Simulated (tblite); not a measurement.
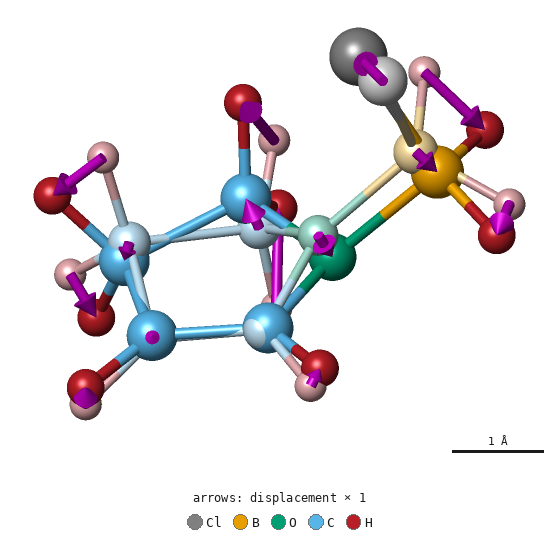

This is a relaxation of C4H8BClO. The starting structure is drawn faded, the final one solid; purple arrows show the displacements, at their true length. The two geometries are superimposed by the best rigid fit.

A ball-and-stick model, seen from a free direction.

Level of theory: tblite 0.8.0, GFN2-xTB geometry optimisation, gas phase. 

> Which element moves most?

Hydrogen: up to 1.13 Å, against 0.83 Å for chlorine.

> Describe the change and its energy.

The energy falls by 0.843 eV in 102 geometry steps. The atom that moves furthest after the best rigid fit is an H atom (1.13 Å). Largest moves by element: H 1.13 Å, Cl 0.83 Å, C 0.39 Å, O 0.37 Å, B 0.34 Å. Some distances before and after: B–O 1.490 → 1.610 Å, C–H 1.098 → 1.073 Å, B–Cl 1.853 → 1.831 Å, C–H 1.107 → 1.091 Å. Among the angles between lasting bonds that change: B–O–C 129.0° → 117.8°, O–C–H 124.7° → 115.6°, C–C–H 104.8° → 113.8°. Among other motions, torsion angles change about C–C by about 55°, C–C by about 35°.

The GFN2-xTB geometry optimisation behind this (15 atoms in its input) took 1.1 s on one thread of Arm Neoverse N1, with a peak memory of 0.18 GiB. The host was shared with other jobs.
